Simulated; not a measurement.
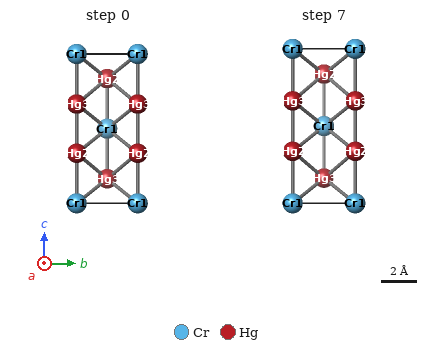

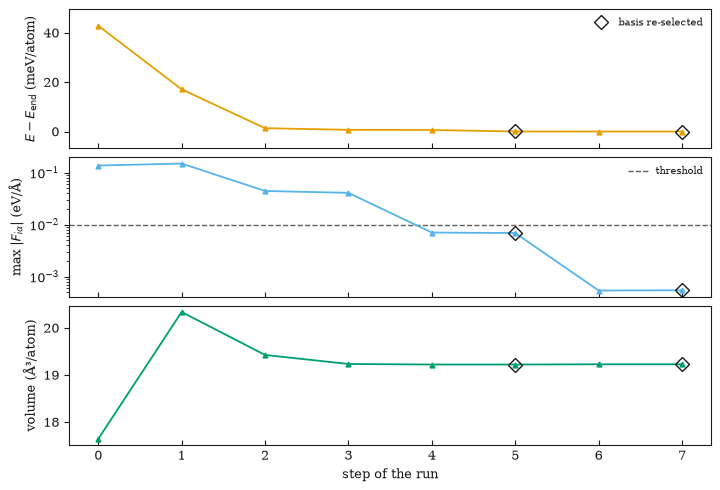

First and last geometry of a relaxation of crystalline CrHg$_{2}$ (built on the MoSi2 type), with the history of the run. A ball-and-stick model of the conventional cell (2 times the calculation's cell), seen along the a axis. Lengths and directions refer to the drawn axes.

Method: DFT PBEsol, scalar-relativistic, plane waves, PAW.

Input file:
```yaml
crystal:
  lattice:
    - [-1.7549976495, 1.7549976495, 4.2954311858]
    - [1.7549976495, -1.7549976495, 4.2954311858]
    - [1.7549976495, 1.7549976495, -4.2954311858]
  atoms:
    - { symbol: Cr, position: [0.0, 0.0, 0.0], spin: 2.0 }
    - { symbol: Hg, position: [0.3353, 0.3353, 0.0] }
    - { symbol: Hg, position: [0.6647, 0.6647, 0.0] }
basis:
  ecutwfc: 420
  ecutrho_ratio: 4
kpoints:
  mp_grid: { grid: [12, 12, 12] }
hamiltonian:
  xc: pbesol
scf:
  occupations: { method: gaussian, width: 0.05 }
output:
  forces: true
  stress: true
  eigenvalues: true
  populations: true
magnetization:
  spin_polarized: true
relax:
  f_tol: 0.01
  max_steps: 60
  cell: { stress_tol: 0.04 }
```

Read the history and describe the run.

It converged. The energy falls by 42.9 meV per atom in 5 accepted moves (7 points after the start). Largest force component: 0.14 eV/Å at the start, 0.00054 eV/Å at the end. Pressure: 9.34 GPa at the start and 0.00 GPa at the end. The SCF was repeated twice at an unchanged geometry on a basis and grid sized afresh for the cell, which shifted the energy by 0.6 meV per atom at most. The largest moves relative to the cell, 0.012 Å, are those of Hg2 and Hg3. Hg3 goes along −c. Cr stays in place. The drawn cell changes as follows: a = b 3.510 → 3.603 Å (+2.7 %), c 8.591 → 8.886 Å (+3.4 %); the volume changes by +9.0 %. Near-neighbour distances that change, for instance: Cr1–Hg2 2.881 → 2.991 Å, Hg2–Hg3 2.882 → 2.977 Å, Cr1–Hg2 (another image) 2.857 → 2.932 Å, Hg2–Hg3 (another image) 2.830 → 2.904 Å. The space group stays I4/mmm (No. 139).

```json
{"step": "0", "E − E(0), meV/atom": "0.00", "largest force component, eV/Å": "0.1367", "pressure, GPa": "9.34", "volume, Å³/atom": "17.640", "note": ""}
{"step": "1", "E − E(0), meV/atom": "-25.76", "largest force component, eV/Å": "0.1492", "pressure, GPa": "-4.08", "volume, Å³/atom": "20.338", "note": ""}
{"step": "2", "E − E(0), meV/atom": "-41.51", "largest force component, eV/Å": "0.0443", "pressure, GPa": "-0.85", "volume, Å³/atom": "19.425", "note": ""}
{"step": "3", "E − E(0), meV/atom": "-42.18", "largest force component, eV/Å": "0.0408", "pressure, GPa": "-0.07", "volume, Å³/atom": "19.233", "note": ""}
{"step": "4", "E − E(0), meV/atom": "-42.24", "largest force component, eV/Å": "0.0070", "pressure, GPa": "-0.01", "volume, Å³/atom": "19.222", "note": ""}
{"step": "5", "E − E(0), meV/atom": "-42.85", "largest force component, eV/Å": "0.0069", "pressure, GPa": "0.02", "volume, Å³/atom": "19.222", "note": "same geometry, new basis"}
{"step": "6", "E − E(0), meV/atom": "-42.86", "largest force component, eV/Å": "0.0005", "pressure, GPa": "0.00", "volume, Å³/atom": "19.227", "note": ""}
{"step": "7", "E − E(0), meV/atom": "-42.86", "largest force component, eV/Å": "0.0005", "pressure, GPa": "0.00", "volume, Å³/atom": "19.227", "note": "same geometry, new basis"}
```

Run time: the PBEsol cell relaxation behind this (3 atoms in its input) took 2.9 min of wall time on 4 threads (processor not recorded). The program was a development build.
